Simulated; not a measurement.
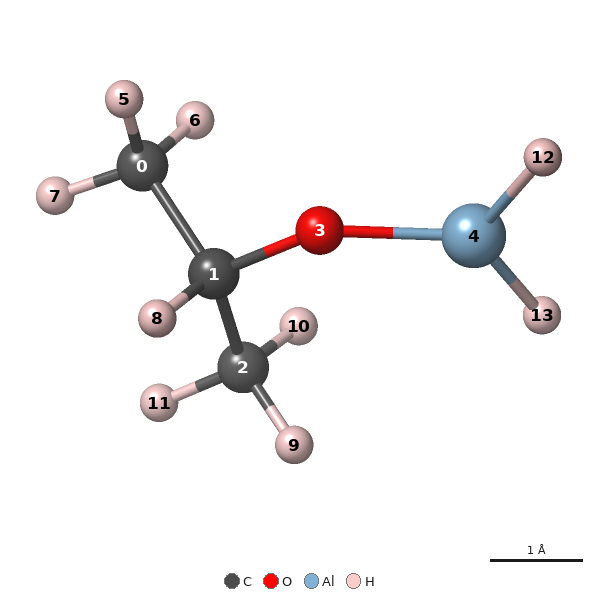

The picture shows the input geometry. Atoms are numbered from 0, in the order of the input.

The calculation was set up as follows.

```yaml
crystal:
  periodic: [false, false, false]
  atoms:
    - {symbol: C, position_ang: [-1.229671, 0.390508, 1.166634]}
    - {symbol: C, position_ang: [0.178889, 0.141727, 0.661666]}
    - {symbol: C, position_ang: [0.401126, -1.315026, 0.302317]}
    - {symbol: O, position_ang: [0.439021, 0.998713, -0.418766]}
    - {symbol: Al, position_ang: [0.794707, 0.992871, -2.061957]}
    - {symbol: H, position_ang: [-1.367571, 1.447527, 1.399843]}
    - {symbol: H, position_ang: [-1.961122, 0.107928, 0.403810]}
    - {symbol: H, position_ang: [-1.429973, -0.194382, 2.067622]}
    - {symbol: H, position_ang: [0.882149, 0.412086, 1.461964]}
    - {symbol: H, position_ang: [1.420547, -1.480290, -0.054974]}
    - {symbol: H, position_ang: [-0.290776, -1.628673, -0.485174]}
    - {symbol: H, position_ang: [0.238484, -1.955974, 1.172131]}
    - {symbol: H, position_ang: [0.938483, 2.417878, -2.725396]}
    - {symbol: H, position_ang: [0.972805, -0.364391, -2.860822]}
basis:
  gaussian: {orbitals: def2-SVP}
hamiltonian: {xc: {name: PBE}}
md: {timestep: 1 fs, n_steps: 20, ensemble: nvt_langevin, temperature: 500, initial_velocities: maxwell_boltzmann, friction: 0.01, seed: 207}
```

Command:

```sh
dft run in.yaml --threads 4 --pin off --events-out ev --progress --plain --max-ram 10444MiB
```

Result (its end):

```
mean field -11885.46312774 eV, -436.7827136880 hartree, gradient 2.0e-5 eV, S^2 0.000000; 1 other end points of the search recorded, 0 dependent functions left out
the calculation of the forces begins
reference -11885.46317100 eV, -436.7827152780 hartree; 24, 24 occupied and 95, 95 virtual orbitals, 1332 factors
md step    20: t =    20.00 fs  T =   337.4 K  F+E_penalty+E_count = -11885.46312774 eV  E_kin = 0.610563 eV  (31 SCF iters)
Total energy: -11885.46317100 eV, -436.7827152780 hartree
Atom 0 at    -1.222474     0.296814     1.318752 Å, force     1.669030    -2.097706    -1.941364 eV/Å
Atom 1 at     0.235584     0.018081     0.683118 Å, force    -0.495467     2.411823     0.265698 eV/Å
Atom 2 at     0.469808    -1.409032     0.256732 Å, force    -1.061927     0.073503     1.098376 eV/Å
Atom 3 at     0.405113     1.011872    -0.381439 Å, force     0.272026    -0.531861    -0.706083 eV/Å
Atom 4 at     0.743597     1.152099    -2.141671 Å, force    -0.002361    -0.603634     1.644801 eV/Å
Atom 5 at    -1.317984     1.361463     1.591392 Å, force    -0.208715    -0.166057     0.124564 eV/Å
Atom 6 at    -1.896782    -0.056512     0.476856 Å, force    -0.077540     0.688954     0.756527 eV/Å
Atom 7 at    -1.285993    -0.475826     2.119175 Å, force    -0.424594     0.643559     0.303813 eV/Å
Atom 8 at     0.953911     0.288967     1.507086 Å, force    -0.009131    -0.001213    -0.389207 eV/Å
Atom 9 at     1.491572    -1.755748     0.201502 Å, force     0.959542     0.077457    -0.210434 eV/Å
Atom 10 at    -0.040036    -1.570712    -0.674404 Å, force    -0.448015    -0.372654    -1.173949 eV/Å
Atom 11 at    -0.037066    -2.055417     0.998445 Å, force     0.030668    -0.230487     0.078623 eV/Å
Atom 12 at     0.659842     2.579448    -2.866005 Å, force    -0.091704    -0.093719     0.214893 eV/Å
Atom 13 at     1.256009    -0.203118    -2.853799 Å, force    -0.111810     0.202036    -0.066257 eV/Å
Dipole moment:    -0.038762    -0.186092     0.090826 e Å
```

The run converged.

A run of the calculation behind this (14 atoms in its input) took 31 s (wall time) on 4 threads of Arm Neoverse V1. The host was shared, so the time is rough. The program was a development build.
